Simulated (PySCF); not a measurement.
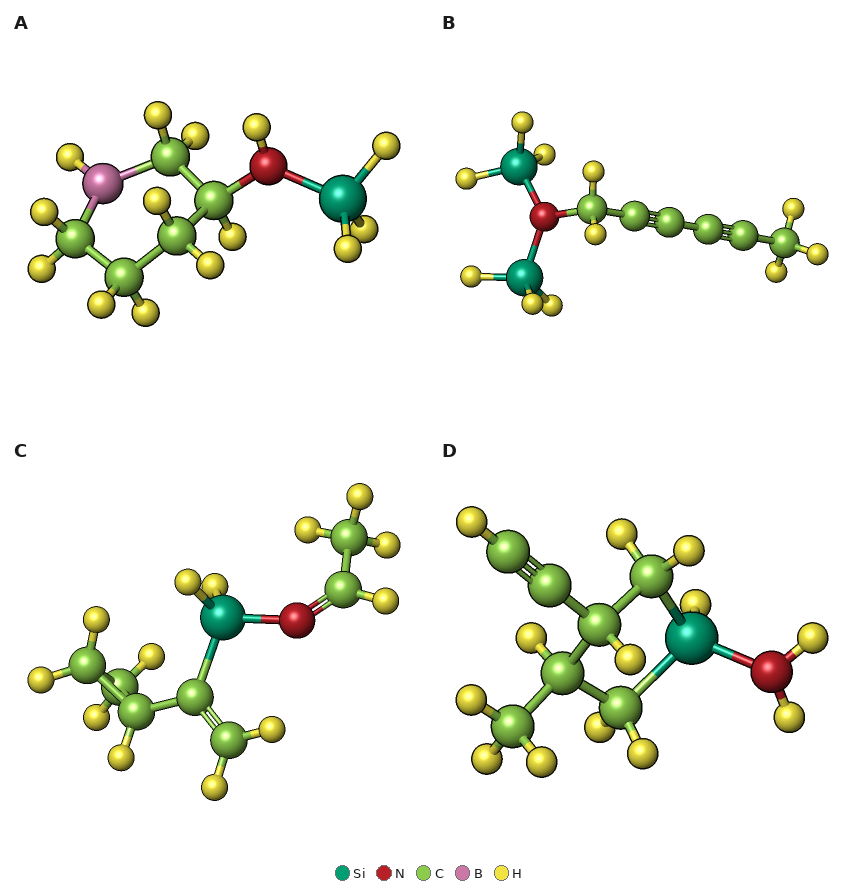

(Drawn from a calculation with PySCF.)

```xyz
22
charge 0, multiplicity 1
C    -0.1905    3.4226   -0.0419
C    -0.1045    2.2164    0.0401
C     0.0211    0.7649    0.1090
C     1.4747    0.2826   -0.0962
Si    1.2554   -1.5706   -0.3851
N     1.4954   -2.4644    1.0894
C    -0.5893   -1.4792   -0.7876
C    -0.8856    0.0277   -0.9110
C    -2.3586    0.3649   -0.7536
H    -0.2675    4.4919   -0.1049
H    -0.3065    0.4471    1.1181
H     1.8943    0.7605   -0.9971
H     2.1203    0.5578    0.7505
H     2.0874   -2.0517   -1.5404
H     2.4260   -2.4760    1.4958
H     1.0954   -3.3960    1.1466
H    -0.9052   -2.0300   -1.6863
H    -1.1528   -1.8979    0.0656
H    -0.5557    0.3635   -1.9118
H    -2.7225    0.0614    0.2420
H    -2.9647   -0.1623   -1.5060
H    -2.5366    1.4451   -0.8646
```

> Which panel shows the molecule in this file?

D. The file holds C7H13NSi, `C#C[C@@H]1C[Si@@H](N)C[C@H]1C`.

Timing: 4 timed runs behind this (inputs of 20 to 22 atoms) needed 2.4 to 7.8 min of wall time each, on one thread of Arm Neoverse V1 or Arm Neoverse V2. The hosts were shared with other jobs, which can slow a run.
